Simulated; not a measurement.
Si2H5ClF2: geometry relaxation

The run: geometry relaxation of Si2H5ClF2. Method and program: RKS PBE0/def2-SVP.

The input holds or restrains some coordinates. It belongs to a series of runs on one base structure; here: pulled along the bonds that form and break, towards end A. Figures and captions count atoms from 1; the log counts them from 0 in places.

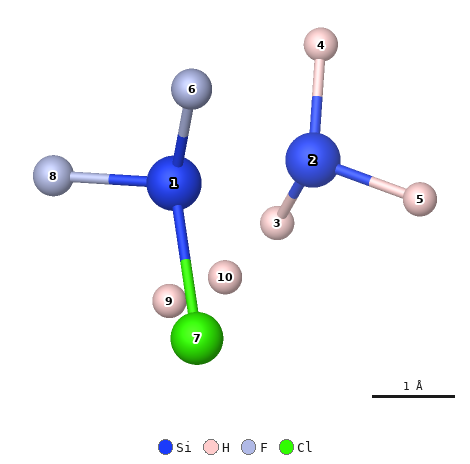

**Figure 1.** The structure as given in the input (ball-and-stick view, seen at a tilt; atoms are numbered from 1 in the order of the input). Bond lengths as drawn: Cl–Si 2.13 Å, F–Si 1.59 Å and H–Si 1.46 Å.

## Input
```yaml
crystal:
  periodic: [false, false, false]
  atoms:
    - { symbol: Si, position_ang: [0.0, 0.0, 0.0] }
    - { symbol: Si, position_ang: [0.0, 0.0, 2.57] }
    - { symbol: H, position_ang: [-1.3148, -0.4067, 3.0574] }
    - { symbol: H, position_ang: [1.0096, -0.9353, 3.0574] }
    - { symbol: H, position_ang: [0.3052, 1.342, 3.0574] }
    - { symbol: F, position_ang: [1.4994, 0.0, -0.5295] }
    - { symbol: Cl, position_ang: [-1.0032, 1.7381, -0.7093] }
    - { symbol: F, position_ang: [-0.7489, -1.2974, -0.5295] }
    - { symbol: H, position_ang: [-1.6424, 0.3033, 0.555] }
    - { symbol: H, position_ang: [-1.4397, 0.2659, 1.5048] }
basis:
  gaussian: { orbitals: def2-SVP }
hamiltonian:
  xc: pbe0
relax:
  f_tol: 0.15
  max_steps: 25
  restrain:
    - { distance: [0, 8], at: 2.66, k: 30.0 }
    - { distance: [9, 1], at: 2.66, k: 30.0 }
    - { distance: [0, 1], at: 2.22, k: 30.0 }
    - { distance: [9, 8], at: 0.66, k: 30.0 }
```

Hardware: 2 threads of Intel Xeon @ 2.50GHz (Skylake/Cascade Lake), 32 GiB of memory available, shared host.

Run as:
```bash
dft run input.yaml --threads 2 --pin off --max-ram 3072MiB --backend cpu --events-out ev --progress --plain --runs-dir out
```

## Log
```
The last accepted step is kept in [file] (removed where the run ends without a failure and the disk answers)
Engine: dft, x86_64-unknown-linux-gnu
Functional definition: PBE0
  parameter a = 0.25
  parameter kappa = 0.804
  parameter beta = 0.06672455060314922
  exchange = (1 - a)*pbe_x(kappa = kappa, mu = beta*pi^2/3) + a*exact_x
  correlation = pbe_c(beta = beta)
1068 factors; integrals over basis functions are off by at most 3.7e-4 eV
mean field evaluation 1: about -33762.2150 eV, gradient 3.8e1 eV
mean field evaluation 2: about -33759.6327 eV, gradient 5.7e1 eV
mean field evaluation 4: about -33764.5646 eV, gradient 1.1e0 eV
mean field evaluation 8: about -33764.5689 eV, gradient 2.8e-2 eV
mean field -33764.56889539 eV, -1240.8250204588 hartree, gradient 1.4e-5 eV, S^2 0.000000; 0 other end points of the search recorded, 0 dependent functions left out
the calculation of the forces begins
reference -33764.56892089 eV, -1240.8250213960 hartree; 34, 34 occupied and 73, 73 virtual orbitals, 1068 factors
relax step   1: F+E_penalty+E_count = -33764.56889539 eV  Δ(F+E_penalty+E_count) = +0.000e0 eV  max|allowed force component| = 4.207e0 eV/Å  E_restraint = 26.27110838 eV  max|allowed force component, restraints' pulls added| = 2.834e1 eV/Å  Δτ_max = 0.0000 Å  (24 SCF iters, accepted)
  distance Si 0 - H 8 = 1.7600 Å
  distance H 9 - Si 1 = 1.8105 Å
  distance Si 0 - Si 1 = 2.5700 Å
  distance H 9 - H 8 = 0.9719 Å
these checks for a lower state are left out or cut short: starts, cluster_reference, orbital_swaps, neighbouring_geometries, increment
1068 factors; integrals over basis functions are off by at most 4.3e-4 eV
mean field evaluation 16: about -33765.2500 eV, gradient 1.3e1 eV
mean field -33765.81635455 eV, -1240.8708637372 hartree, gradient 1.3e-5 eV, S^2 0.000000; 0 other end points of the search recorded, 0 dependent functions left out
[... from here on the field's lines of each further geometry are left out, up to the last ...]
relax step   2: F+E_penalty+E_count = -33765.81635455 eV  Δ(F+E_penalty+E_count) = -1.247e0 eV  max|allowed force component| = 2.695e0 eV/Å  E_restraint = 12.26844699 eV  max|allowed force component, restraints' pulls added| = 1.814e1 eV/Å  Δτ_max = 0.1948 Å  (27 SCF iters, accepted)
relax step   3: F+E_penalty+E_count = -33765.83681183 eV  Δ(F+E_penalty+E_count) = -2.046e-2 eV  max|allowed force component| = 4.965e0 eV/Å  E_restraint = 4.04757157 eV  max|allowed force component, restraints' pulls added| = 1.173e1 eV/Å  Δτ_max = 0.1949 Å  (26 SCF iters, accepted)
relax step   4: F+E_penalty+E_count = -33766.22471652 eV  Δ(F+E_penalty+E_count) = -3.879e-1 eV  max|allowed force component| = 3.936e0 eV/Å  E_restraint = 0.80629965 eV  max|allowed force component, restraints' pulls added| = 5.430e0 eV/Å  Δτ_max = 0.1949 Å  (27 SCF iters, accepted)
relax step   5: F+E_penalty+E_count = -33766.94082051 eV  Δ(F+E_penalty+E_count) = -7.161e-1 eV  max|allowed force component| = 2.276e0 eV/Å  E_restraint = 0.09174610 eV  max|allowed force component, restraints' pulls added| = 1.342e0 eV/Å  Δτ_max = 0.1942 Å  (28 SCF iters, accepted)
relax step   6: F+E_penalty+E_count = -33767.15014512 eV  Δ(F+E_penalty+E_count) = -2.093e-1 eV  max|allowed force component| = 1.889e0 eV/Å  E_restraint = 0.07929427 eV  max|allowed force component, restraints' pulls added| = 9.413e-1 eV/Å  Δτ_max = 0.2000 Å  (28 SCF iters, accepted)
relax step   7: F+E_penalty+E_count = -33767.28692179 eV  Δ(F+E_penalty+E_count) = -1.368e-1 eV  max|allowed force component| = 1.519e0 eV/Å  E_restraint = 0.07623934 eV  max|allowed force component, restraints' pulls added| = 3.705e-1 eV/Å  Δτ_max = 0.1988 Å  (29 SCF iters, accepted)
relax step   8: F+E_penalty+E_count = -33767.32653776 eV  Δ(F+E_penalty+E_count) = -3.962e-2 eV  max|allowed force component| = 1.409e0 eV/Å  E_restraint = 0.07461077 eV  max|allowed force component, restraints' pulls added| = 1.547e-1 eV/Å  Δτ_max = 0.2000 Å  (28 SCF iters, accepted)
relax step   9: F+E_penalty+E_count = -33767.35077298 eV  Δ(F+E_penalty+E_count) = -2.424e-2 eV  max|allowed force component| = 1.253e0 eV/Å  E_restraint = 0.07676799 eV  max|allowed force component, restraints' pulls added| = 1.841e-1 eV/Å  Δτ_max = 0.2000 Å  (26 SCF iters, accepted)
relax step  10: F+E_penalty+E_count = -33767.37560592 eV  Δ(F+E_penalty+E_count) = -2.483e-2 eV  max|allowed force component| = 1.352e0 eV/Å  E_restraint = 0.16306088 eV  max|allowed force component, restraints' pulls added| = 2.077e0 eV/Å  Δτ_max = 0.1952 Å  (26 SCF iters, rejected (line search))
relax step  11: F+E_penalty+E_count = -33767.35204704 eV  Δ(F+E_penalty+E_count) = -1.274e-3 eV  max|allowed force component| = 1.302e0 eV/Å  E_restraint = 0.07472498 eV  max|allowed force component, restraints' pulls added| = 1.581e-1 eV/Å  Δτ_max = 0.0629 Å  (23 SCF iters, accepted)
relax step  12: F+E_penalty+E_count = -33767.35808574 eV  Δ(F+E_penalty+E_count) = -6.039e-3 eV  max|allowed force component| = 1.256e0 eV/Å  E_restraint = 0.07786463 eV  max|allowed force component, restraints' pulls added| = 2.379e-1 eV/Å  Δτ_max = 0.0973 Å  (24 SCF iters, accepted)
the calculation of the forces begins
reference -33767.35566509 eV, -1240.9274323563 hartree; 34, 34 occupied and 73, 73 virtual orbitals, 1068 factors
relax step  13: F+E_penalty+E_count = -33767.35564032 eV  Δ(F+E_penalty+E_count) = +2.445e-3 eV  max|allowed force component| = 1.218e0 eV/Å  E_restraint = 0.07382584 eV  max|allowed force component, restraints' pulls added| = 9.444e-2 eV/Å  Δτ_max = 0.0415 Å  (22 SCF iters, accepted)
  distance Si 0 - H 8 = 2.6669 Å
  distance H 9 - Si 1 = 2.6662 Å
  distance Si 0 - Si 1 = 2.2558 Å
  distance H 9 - H 8 = 0.7196 Å
1068 factors; integrals over basis functions are off by at most 5.6e-4 eV
mean field evaluation 96: about -33764.9238 eV, gradient 3.9e1 eV
```

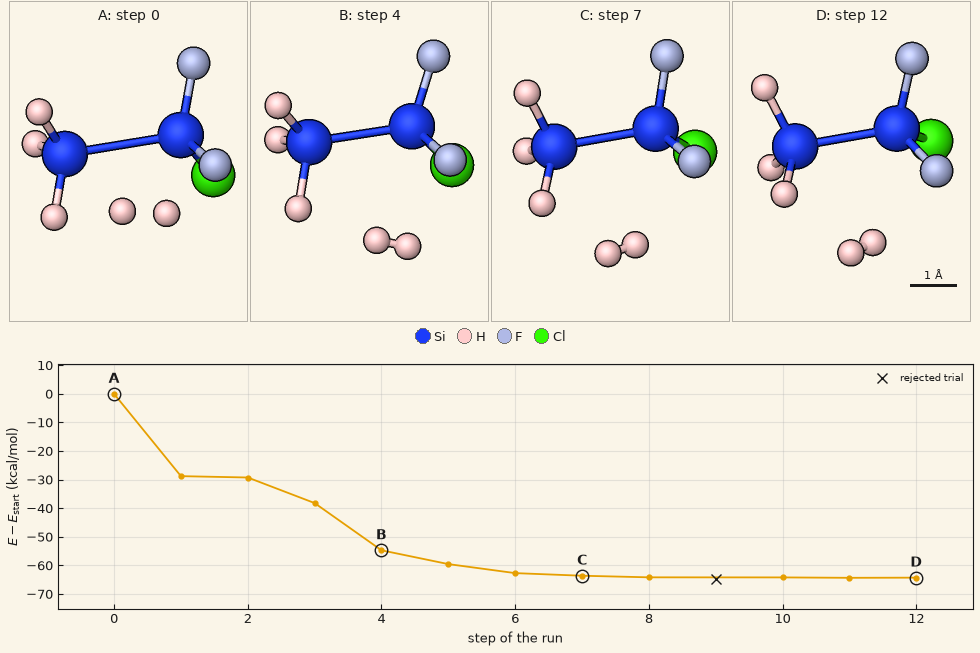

**Figure 2.** Frames of the restrained relaxation (ball-and-stick view, seen at an oblique angle) above the curves, on which the letters mark them (the first geometry is step 0 here and step 1 in the log).

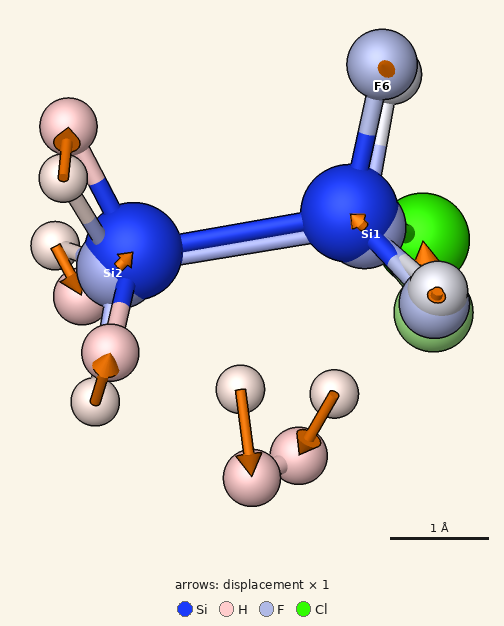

**Figure 3.** Start (faint) and end (solid) with the displacements as orange arrows, at true length (ball-and-stick view, seen at an oblique angle). The two geometries are laid on each other by the best rigid fit. H10 moves most after the best rigid fit: 0.92 Å. By element the largest moves are H 0.92 Å, Cl 0.75 Å, F 0.53 Å, Si 0.23 Å. Distances before and after: Si1–Si2 2.570 → 2.256 Å, H9–H10 0.972 → 0.720 Å, Si1–Cl7 2.128 → 2.054 Å, Si2–H4 1.460 → 1.497 Å. New bonds form: H9–H10 (0.97 → 0.72 Å). Among the angles that change: Si2–Si1–Cl7 109.5° → 113.9°, F6–Si1–F8 109.5° → 105.8°, Si2–Si1–F8 109.5° → 112.6°. The energy falls by 64.3 kcal/mol in 12 geometry steps. The largest force component goes from 4.2 to 1.2 eV/Å. The line search rejected the trial step at point 9 (counted from 0) and went back. (Atoms are counted from 1 in the order of the input.)

```
mean field -33767.35564032 eV, -1240.9274314462 hartree, gradient 3.4e-5 eV, S^2 0.000000; 1 other end points of the search recorded, 0 dependent functions left out
the calculation of the forces begins
reference -33767.35566509 eV, -1240.9274323563 hartree; 34, 34 occupied and 73, 73 virtual orbitals, 1068 factors
Total energy: -33767.35566509 eV, -1240.9274323563 hartree
Atom 0 at     0.181608    -0.065795     0.141152 Å, force     0.200352    -0.064661    -1.170130 eV/Å
Atom 1 at     0.122596    -0.032820     2.395975 Å, force     0.153098     0.012258     1.132172 eV/Å
Atom 2 at    -0.846532    -1.064369     2.876935 Å, force     0.034356     0.036525    -0.003046 eV/Å
Atom 3 at     1.494764    -0.356999     2.899644 Å, force    -0.065058     0.018215     0.005327 eV/Å
Atom 4 at    -0.284807     1.325984     2.864757 Å, force     0.025603    -0.066996     0.005235 eV/Å
Atom 5 at     1.651545    -0.490277    -0.375154 Å, force    -0.048649    -0.004343     0.005300 eV/Å
Atom 6 at    -0.237638     1.747419    -0.727409 Å, force     0.018909    -0.030410     0.007334 eV/Å
Atom 7 at    -0.835203    -1.147737    -0.489540 Å, force     0.043648     0.018905     0.007095 eV/Å
Atom 8 at    -2.218972     0.768649     0.949243 Å, force     0.147147     1.096955    -1.206927 eV/Å
Atom 9 at    -2.362161     0.325846     1.498096 Å, force    -0.509405    -1.016447     1.217638 eV/Å
Dipole moment:    -0.094887     0.072140     0.428571 e Å
```

## Trajectory as extended XYZ (Å, eV, eV/Å), 13 frames, from step=1 to step=13
```
10
Properties=species:S:1:pos:R:3:forces:R:3 step=1 energy=-33764.56889
Si    0.0000    0.0000    0.0000    0.7054   1.3980   3.2901
Si    0.0000    0.0000    2.5700    2.2580  -0.4169  -1.6832
H    -1.3148   -0.4067    3.0574   -0.6304  -0.2617   0.1784
H     1.0096   -0.9353    3.0574    0.4869  -0.4245   0.5492
H     0.3052    1.3420    3.0574    0.0166   0.6494   0.1503
F     1.4994    0.0000   -0.5295    0.5773  -0.0726  -0.8862
Cl   -1.0032    1.7381   -0.7093    1.0438  -0.2363  -0.7032
F    -0.7489   -1.2974   -0.5295   -0.1838  -0.6503  -0.5790
H    -1.6424    0.3033    0.5550   -1.9031   0.1928   3.8904
H    -1.4397    0.2659    1.5048   -2.3708  -0.1779  -4.2067
10
Properties=species:S:1:pos:R:3:forces:R:3 step=2 energy=-33765.81636
Si    0.1026   -0.0227    0.0559   -2.6948   1.2149   1.9285
Si    0.1056   -0.0196    2.5643   -1.4390   0.4003  -1.5005
H    -1.3025   -0.4047    3.0523    0.7876  -0.0003  -0.2434
H     1.0257   -0.9481    3.0677    1.4828  -1.2038   0.8263
H     0.3076    1.3468    3.0585    0.2556   0.4743   0.0312
F     1.5348   -0.0027   -0.5487    1.9151  -0.0954  -1.1072
Cl   -0.9870    1.7260   -0.7098    1.5018  -0.7583  -0.2711
F    -0.7358   -1.2840   -0.5266    0.5282   0.2080   0.0224
H    -1.8056    0.3327    0.6487   -1.2369   0.0662   0.3641
H    -1.5802    0.2862    1.3714   -1.1003  -0.3058  -0.0503
10
Properties=species:S:1:pos:R:3:forces:R:3 step=3 energy=-33765.83681
Si    0.2063   -0.0435    0.1205   -4.9652   0.9616   0.3429
Si    0.1973   -0.0333    2.5399   -3.0640   0.9421  -0.7097
H    -1.2722   -0.4025    3.0434    1.4740   0.0816  -0.5449
H     1.0589   -0.9730    3.0816    1.7653  -1.4511   0.9018
H     0.3156    1.3507    3.0560    0.4253   0.1960  -0.1172
F     1.5805   -0.0035   -0.5689    2.6226  -0.1189  -1.2204
Cl   -0.9532    1.7056   -0.7083    1.8505  -1.0104   0.1728
F    -0.7150   -1.2655   -0.5151    1.2538   0.7573   0.6426
H    -1.9960    0.3642    0.6759   -1.8383   0.2022  -3.0259
H    -1.7570    0.3105    1.3089    0.4759  -0.5603   3.5581
10
Properties=species:S:1:pos:R:3:forces:R:3 step=4 energy=-33766.22472
Si    0.2466   -0.0410    0.1716   -3.9360   0.9614  -1.4866
Si    0.2485   -0.0373    2.5036   -2.6015   0.5655   0.6157
H    -1.2153   -0.4003    3.0193    1.3717   0.0646  -0.6510
H     1.1046   -1.0057    3.0999    1.1502  -0.7791   0.4497
H     0.3344    1.3512    3.0462    0.4847   0.0182  -0.2128
F     1.6220   -0.0038   -0.5739    1.5512  -0.1634  -0.4992
Cl   -0.8891    1.6813   -0.7001    1.7672  -0.9973   0.4700
F    -0.6771   -1.2498   -0.4841    1.2304   0.6602   0.8032
H    -2.1884    0.3929    0.6637   -1.6870   0.2458  -2.8550
H    -1.9210    0.3223    1.2875    0.6691  -0.5759   3.3661
10
Properties=species:S:1:pos:R:3:forces:R:3 step=5 energy=-33766.94082
Si    0.2242    0.0081    0.1810   -1.7099   0.3996  -1.9410
Si    0.2435   -0.0365    2.4621   -0.9852   0.2454   1.3165
H    -1.1440   -0.4112    2.9597    0.4357  -0.0586  -0.3289
H     1.1521   -1.0161    3.0851    0.4509  -0.1014  -0.0824
H     0.3873    1.3489    3.0112    0.3460  -0.0468  -0.1676
F     1.6561   -0.0186   -0.5256    0.4876  -0.0870   0.0352
Cl   -0.7728    1.6892   -0.6931    1.0458  -0.7178   0.4370
F    -0.6187   -1.2630   -0.4197    0.6622   0.5329   0.4631
H    -2.3500    0.4038    0.6590   -1.0396   0.2819  -2.0077
H    -2.1126    0.3053    1.3138    0.3065  -0.4481   2.2758
10
Properties=species:S:1:pos:R:3:forces:R:3 step=6 energy=-33767.15014
Si    0.1981   -0.0318    0.1566   -0.6171  -0.1434  -1.8396
Si    0.1881   -0.0407    2.4259   -0.5728  -0.0030   1.2669
H    -1.1599   -0.4618    2.9491    0.2823  -0.0564  -0.1521
H     1.1825   -0.9784    2.9949    0.2966  -0.0600  -0.0553
H     0.3802    1.3488    2.9388    0.1859   0.0102  -0.1388
F     1.7027    0.0145   -0.4136    0.1293  -0.0784   0.0934
Cl   -0.7416    1.6246   -0.7080    0.5347  -0.3938   0.1127
F    -0.4928   -1.3601   -0.5172    0.4188   0.7919   0.5610
H    -2.3426    0.5297    0.7603   -0.5409   0.4722  -1.7376
H    -2.2494    0.3651    1.4469   -0.1169  -0.5394   1.8893
10
Properties=species:S:1:pos:R:3:forces:R:3 step=7 energy=-33767.28692
Si    0.1948    0.0004    0.1425    0.1983  -0.3872  -1.4235
Si    0.1163   -0.0500    2.3960    0.1863  -0.0692   1.2490
H    -1.1366   -0.6453    2.9526    0.1258   0.0143  -0.0853
H     1.2808   -0.8556    2.8880   -0.0300   0.0748  -0.0822
H     0.2640    1.3608    2.8565   -0.0320   0.0333   0.0647
F     1.7410   -0.0863   -0.3326   -0.1804   0.0245   0.1065
Cl   -0.5716    1.6628   -0.8037    0.0909  -0.1805   0.1109
F    -0.5265   -1.3162   -0.4778    0.1163   0.3705   0.0958
H    -2.3137    0.5671    0.8615   -0.0956   0.5627  -1.5191
H    -2.3834    0.3720    1.5508   -0.3796  -0.4431   1.4831
10
Properties=species:S:1:pos:R:3:forces:R:3 step=8 energy=-33767.32654
Si    0.1813   -0.0365    0.1425    0.2819  -0.1573  -1.1670
Si    0.1168   -0.0395    2.3960    0.2246  -0.0694   1.1513
H    -1.0456   -0.8174    2.9067   -0.0052  -0.0023   0.0142
H     1.3770   -0.6970    2.8680   -0.0357   0.0572  -0.0136
H     0.0738    1.3692    2.8903   -0.0462  -0.0266  -0.0094
F     1.7208   -0.2053   -0.3195   -0.0661  -0.0192  -0.0109
Cl   -0.4903    1.6648   -0.7867    0.0180  -0.0051  -0.0236
F    -0.6178   -1.2929   -0.4843    0.0465   0.1220   0.0338
H    -2.2782    0.6858    0.8880    0.0016   0.7931  -1.3840
H    -2.3725    0.3787    1.5327   -0.4194  -0.6924   1.4092
10
Properties=species:S:1:pos:R:3:forces:R:3 step=9 energy=-33767.35077
Si    0.1838   -0.0577    0.1358    0.2450  -0.0526  -1.1487
Si    0.1146   -0.0428    2.3906    0.1491   0.0134   1.1464
H    -0.9542   -0.9528    2.8919   -0.0020  -0.0181  -0.0112
H     1.4400   -0.5232    2.8863    0.0000   0.0120   0.0065
H    -0.1246    1.3488    2.8746   -0.0130  -0.0203  -0.0131
F     1.6974   -0.3389   -0.3499   -0.0236  -0.0414  -0.0086
Cl   -0.3709    1.6977   -0.7719   -0.0007  -0.0035   0.0090
F    -0.7191   -1.2352   -0.4951    0.0179   0.0162   0.0032
H    -2.2262    0.7534    0.9426    0.1350   0.9566  -1.2364
H    -2.3756    0.3607    1.5288   -0.5076  -0.8623   1.2530
10
Properties=species:S:1:pos:R:3:forces:R:3 step=10 energy=-33767.37561 accepted=F
Si    0.1846   -0.0763    0.1312    0.2257  -0.1212  -1.2926
Si    0.1168   -0.0336    2.3867    0.0930   0.0965   1.3516
H    -0.8630   -1.0855    2.8420    0.2020   0.1945  -0.0316
H     1.4969   -0.3454    2.9143   -0.2760   0.0492  -0.0805
H    -0.3188    1.3348    2.8611    0.1397  -0.3624  -0.0934
F     1.6667   -0.4857   -0.3800   -0.2534   0.0314   0.0470
Cl   -0.2596    1.7302   -0.7513    0.0539  -0.1163   0.0401
F    -0.8287   -1.1754   -0.4902    0.1951   0.1535   0.0784
H    -2.1570    0.8502    1.0256   -0.1654   0.1720  -0.0616
H    -2.3727    0.2967    1.4942   -0.2145  -0.0971   0.0425
10
Properties=species:S:1:pos:R:3:forces:R:3 step=11 energy=-33767.35205
Si    0.1881   -0.0575    0.1376    0.1906  -0.0340  -1.1098
Si    0.1201   -0.0370    2.3922    0.1519   0.0115   1.1309
H    -0.9275   -0.9756    2.8875    0.0054  -0.0115  -0.0058
H     1.4557   -0.4767    2.8968    0.0024   0.0084   0.0138
H    -0.1617    1.3500    2.8646   -0.0124  -0.0175   0.0025
F     1.6831   -0.3929   -0.3670   -0.0011  -0.0310  -0.0170
Cl   -0.3229    1.7254   -0.7422    0.0134  -0.0151  -0.0062
F    -0.7638   -1.1976   -0.4885    0.0160  -0.0053  -0.0247
H    -2.2344    0.7262    0.9283    0.1206   0.9510  -1.2858
H    -2.3715    0.3457    1.5243   -0.4868  -0.8565   1.3023
10
Properties=species:S:1:pos:R:3:forces:R:3 step=12 energy=-33767.35809
Si    0.1852   -0.0606    0.1332    0.2152  -0.0644  -1.2207
Si    0.1241   -0.0275    2.3881    0.1459   0.0020   1.2560
H    -0.8708   -1.0318    2.8777    0.0468   0.0421  -0.0332
H     1.4799   -0.3846    2.9170   -0.0635   0.0191  -0.0520
H    -0.2458    1.3396    2.8686    0.0065  -0.0763  -0.0414
F     1.6590   -0.4773   -0.3824   -0.1027   0.0052   0.0211
Cl   -0.2419    1.7532   -0.7355    0.0196  -0.0863   0.0373
F    -0.8288   -1.1479   -0.4965    0.0877   0.0614   0.0301
H    -2.2236    0.7364    0.9500    0.1323   1.0062  -1.1609
H    -2.3722    0.3104    1.5135   -0.4877  -0.9091   1.1637
10
Properties=species:S:1:pos:R:3:forces:R:3 step=13 energy=-33767.35564
Si    0.1816   -0.0658    0.1412    0.2004  -0.0647  -1.1701
Si    0.1226   -0.0328    2.3960    0.1531   0.0123   1.1322
H    -0.8465   -1.0644    2.8769    0.0344   0.0365  -0.0030
H     1.4948   -0.3570    2.8996   -0.0651   0.0182   0.0053
H    -0.2848    1.3260    2.8648    0.0256  -0.0670   0.0052
F     1.6515   -0.4903   -0.3752   -0.0486  -0.0043   0.0053
Cl   -0.2376    1.7474   -0.7274    0.0189  -0.0304   0.0073
F    -0.8352   -1.1477   -0.4895    0.0436   0.0189   0.0071
H    -2.2190    0.7686    0.9492    0.1471   1.0970  -1.2069
H    -2.3622    0.3258    1.4981   -0.5094  -1.0164   1.2176
```

## Summary

```tsv
quantity	value
outcome	converged under the restraints of the input
total energy	−33767.3557 eV
mean-field energy	−33767.3557 eV
largest force (length of the vector) at the end, held atoms and coordinates included	1.666 eV/Å
wall time	45 s (CPU time 86 s)
peak memory	0.27 GiB
```
